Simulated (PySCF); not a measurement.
C₄H₂Cl₂Ge (SMILES C#[C][Ge]([Cl])([Cl])[C]#C)

Input file:

```
{"job": {"kind": "uv", "xc": "wB97X-D", "basis": "def2-SVPD", "ip": false, "nstates": 15}, "charge": 0, "multiplicity": 1}
Ge    -0.651286    -0.024410    -0.542984
C     -0.841112     0.000086     1.327001
C     -0.932970     0.024943     2.537863
H     -1.018169     0.046130     3.610720
C      1.152255    -0.017865    -1.069385
C      2.313081    -0.012688    -1.426202
H      3.343258    -0.007170    -1.737385
Cl    -1.625336     1.685353    -1.382567
Cl    -1.606961    -1.763820    -1.342722
```

Command:

```sh
OMP_NUM_THREADS=1 python probes_run.py task.json out
```

Geometry: PBE0-D3(BJ)/def2-SVP.

All numbers below come from wB97X-D/def2-SVPD, SCF density, gas phase in PySCF 2.14.0.

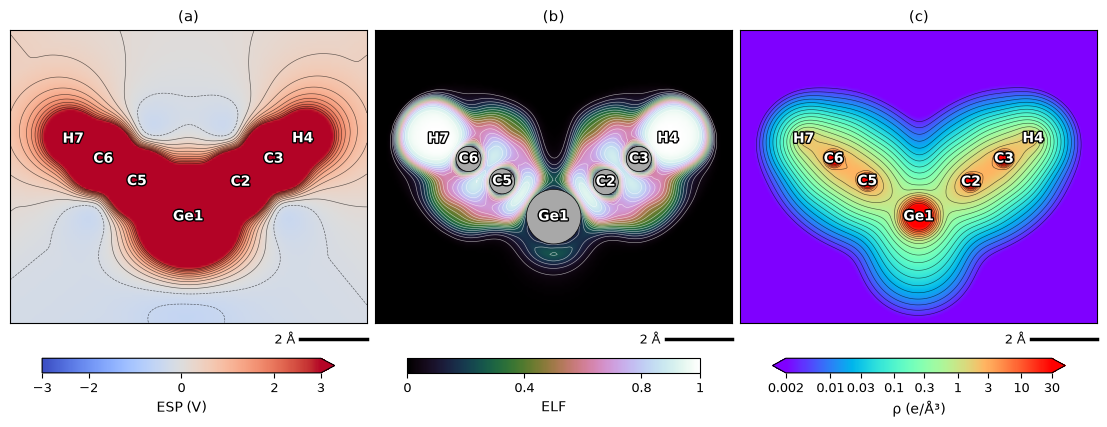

Figure 1. (a) molecular electrostatic potential; (b) electron localisation function; (c) electron density on the plane of atoms C2, Ge1 and C5. Grey discs cover the atomic cores in the ELF map.

### What do the fields say about this system?

The section cuts through Ge, C and H sites.
C–C (1.21 Å): ρ at the midpoint is about 2.7 e/Å³; the ELF peaks at about 0.85 between the atoms; a multiple bond.
C–Ge (1.88 Å): ρ at the midpoint is about 0.96 e/Å³; the ELF peaks at about 0.95 in the valence shell of C, 0.7 Å from its nucleus, and is about 0.65 at the midpoint.
C–H (1.08 Å): the density is about 2 e/Å³ at the midpoint; the ELF climbs to about 1 towards the hydrogen, as it does in any bond to H; an ordinary covalent bond to hydrogen.
In this plane, outside the dense part of the molecule, the potential is most negative (−0.5 V) near Cl9, which lies off the plane.

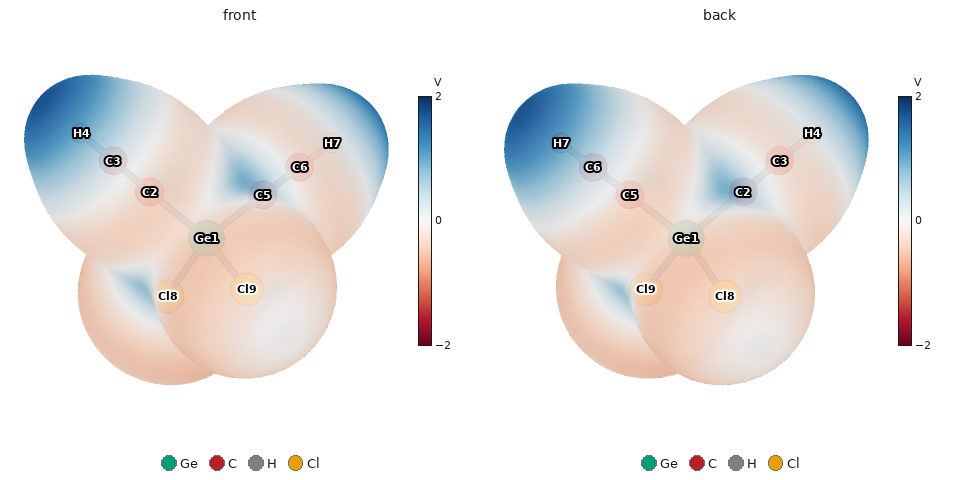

Figure 2. The molecular electrostatic potential painted on the density surface at 0.001 e/bohr³, seen from the front and from behind; red is negative and blue positive.

### Where is the surface potential most negative and most positive?

The most negative region (about −0.6 V) lies over Cl8 and Cl9, the most positive (about +1.7 V) over H4 and H7.

### What dipole moment does the calculation give?

Its dipole moment is 2.80 D.

Run time: the TDDFT wB97X-D/def2-SVPD run behind this (9 atoms in its input) took 31 s (wall time) on one thread of Intel Xeon 6975P-C, with a peak memory of 0.85 GiB. The host was shared with other jobs.
